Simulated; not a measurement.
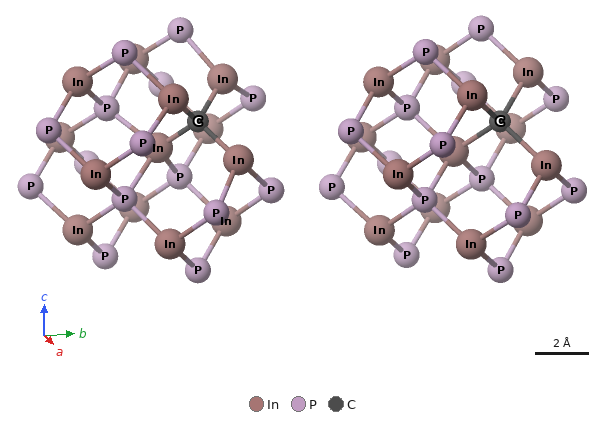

Two geometries of a defect cell of composition In$_{32}$P$_{31}$C (cell charge +1), drawn at one scale. One is the start of a relaxation, the other its converged end. Style: ball-and-stick. Shown: the atoms within 5.0 Å of the atom that moves most (axes of the cell of the calculation (origin shifted)), slightly off an axis.

Level of theory: DFT, PBEsol, PAW, plane waves. Set-up: plane-wave cutoff 420 eV; k-point mesh 1 × 1 × 1; mesh shifted by (0.25, 0.25, 0.25); collinear spin; atoms relaxed in a fixed cell; force threshold 0.03 eV/Å; at most 80 steps.

Which one is relaxed?

The left one is the relaxed one. The largest moves, 0.33 Å, are those of In atoms. By element the largest moves are In 0.33 Å, P 0.12 Å, C 0.02 Å. The lattice vectors keep their values. Among the contacts that change: C–In 2.555 → 2.211 Å, C–In 2.528 → 2.222 Å, In–P 2.525 → 2.605 Å, In–P 2.462 → 2.537 Å. Among the angles between lasting bonds that change: In–P–In 109.1° → 116.9°, P–In–P 109.7° → 102.4°, In–P–In 110.0° → 116.9°. After 5 geometry steps the energy has fallen by 1.753 eV per cell of the calculation. Largest force component: 1.3 eV/Å at the start, 0.0029 eV/Å at the end. The run took 6.8 s on 1 × NVIDIA GB200 with 8 threads of Arm Neoverse-V2, peak memory 2.1 GiB.

Limits of the set-up: the cell is charged, on a uniform background, and energies carry no finite-size correction.
